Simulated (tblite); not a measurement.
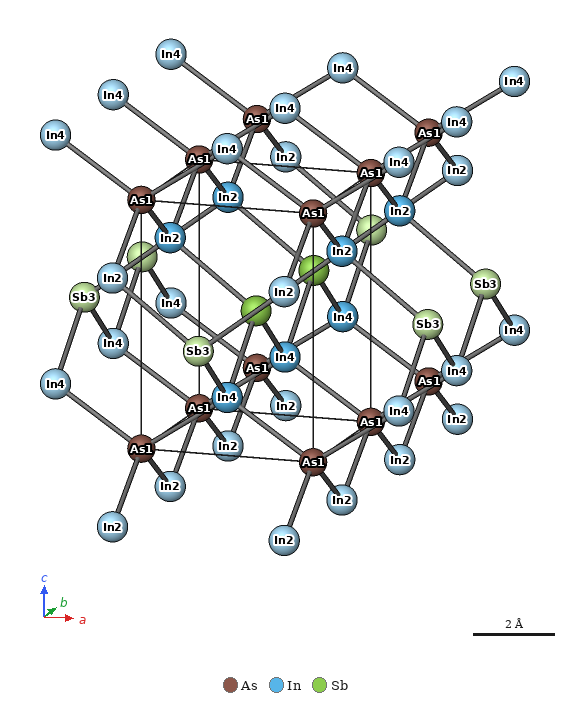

*The structure as given in the input (ball-and-stick view of the cell of the calculation, repeated 1 × 2 × 1, seen slightly off an axis; neighbours outside the cell are drawn fainter; atoms are numbered from 1 in the order of the input).*

Near neighbours in the crystal (not all of them lie inside the picture): As has 4 In at 2.68 Å; In has 2 As at 2.68 Å and 2 Sb at 2.81 Å; Sb has 4 In at 2.81 Å.

**Run report: In2SbAs, single-point calculation**

- system: In2SbAs (P-4m2, 4 atoms in the cell)
- method: GFN1-xTB tight binding on a periodic cluster of cells at the zone centre (tblite 0.8.0)

The structure was built on a prototype by a generator; it need not be a known phase. The run did not end well. The geometry comes from this level: r2SCAN.

## Input file
```python
import json
from ase import Atoms
from ase.build import make_supercell
from ase.units import Bohr, GPa, Hartree
from tblite.interface import Calculator

atoms = Atoms(['As', 'In', 'Sb', 'In'],
              cell=[[4.482418, -0.0, 0.0], [0.0, 4.482418, 0.0], [0.0, 0.0, 6.333121]],
              scaled_positions=[[-0.0, 0.0, 0.0], [0.0, 0.5, 0.766866], [0.5, 0.5, 0.5], [0.5, -0.0, 0.233134]],
              pbc=True)
cluster = make_supercell(atoms, [[2, 0, 0], [0, 2, 0], [0, 0, 2]])
calc = Calculator('GFN1-xTB', cluster.numbers, cluster.positions / Bohr, lattice=cluster.cell[:] / Bohr, periodic=cluster.pbc)
calc.set('temperature', 0.02 / Hartree)
calc.set('max-iter', 150)
res = calc.singlepoint()
levels = res.get('orbital-energies') * Hartree
nv = round(res.get('orbital-occupations').sum() / 2)
cells = len(cluster) // len(atoms)
out = {'energy_per_cell': res.get('energy') * Hartree / cells, 'homo': levels[nv - 1], 'lumo': levels[nv],
       'stress': (-res.get('virial') * Hartree / cluster.get_volume() / GPa).tolist(), 'charges': res.get('charges')[:len(atoms)].tolist(), 'electrons': 2 * nv / cells}
json.dump(out, open('results.json', 'w'))
for key, value in out.items():
    print(key, value)
```

Hardware: 1 thread of Arm Neoverse N1, 98 GiB of memory available, shared host.

Launch command:
```bash
python run.py
```

## Log
```
------------------------------------------------------------
  cycle        total energy    energy error   density error
------------------------------------------------------------
      1    -0.4316304756873E-02   0.0000000E+00   0.0000000E+00
------------------------------------------------------------

tblite.exceptions.TBLiteRuntimeError: (sygvd) failed to solve eigenvalue problem. info=123
```

## What the run reported

```csv
quantity,value
outcome,ended with an error
space group (tolerance 0.01 Å),P-4m2 (115)
wall time,1.8 s
peak memory,0.1 GiB
```

## What went wrong

The run ended with an error.
